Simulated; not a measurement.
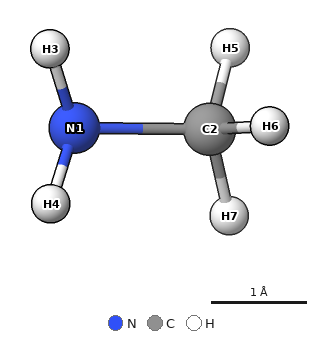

This is the input geometry for a relaxation of CH5N. A ball-and-stick model, seen at a tilt.

It is one of the separated products of a reaction.

Computed with RKS PBE0-D4/def2-TZVP.

The input:
```yaml
crystal:
  periodic: [false, false, false]
  atoms:
    - {symbol: N, position_ang: [-0.312789, -0.130774, 0.744601]}
    - {symbol: C, position_ang: [0.175939, -1.506501, 0.654762]}
    - {symbol: H, position_ang: [-0.073534, 0.297061, 1.633678]}
    - {symbol: H, position_ang: [-1.325916, -0.095654, 0.664200]}
    - {symbol: H, position_ang: [1.263027, -1.493772, 0.725140]}
    - {symbol: H, position_ang: [-0.235272, -2.141266, 1.441262]}
    - {symbol: H, position_ang: [-0.104146, -1.900916, -0.320819]}
basis:
  gaussian: {orbitals: def2-TZVP}
hamiltonian: {xc: pbe0, dispersion: d4}
relax: {f_tol: 0.005, max_steps: 200}
```

Run as
```bash
dft run in.yaml --threads 8 --pin off --events-out ev --progress --plain --max-ram 19148MiB
```

Q: Where does the relaxation end?

A: Over 4 geometry steps the energy falls by 0.40 kcal/mol. Largest force component: 0.76 eV/Å at the start, 0.0011 eV/Å at the end. The largest move after the best rigid fit is that of H6, 0.029 Å. By element the largest moves are H 0.029 Å, C 0.023 Å, N 0.015 Å. Some distances before and after: N1–C2 1.463 → 1.453 Å, C2–H6 1.091 → 1.100 Å. Among the angles between lasting bonds that change: N1–C2–H6 112.1° → 115.4°. The run took 2.7 s on 8 threads of Oxide Virtual Turin-like, on a shared host.

Step by step:

```tsv
step	E − E(0), kcal/mol	largest force component, eV/Å
0	0.00	0.7580
1	-0.36	0.3620
2	-0.40	0.0338
3	-0.40	0.0097
4	-0.40	0.0011
```

Final geometry:

```xyz
7

N    -0.3142   -0.1182    0.7374
C     0.1640   -1.4881    0.6606
H    -0.0721    0.2942    1.6291
H    -1.3231   -0.0885    0.6666
H     1.2543   -1.4954    0.7273
H    -0.2236   -2.1667    1.4346
H    -0.0981   -1.9091   -0.3128
```
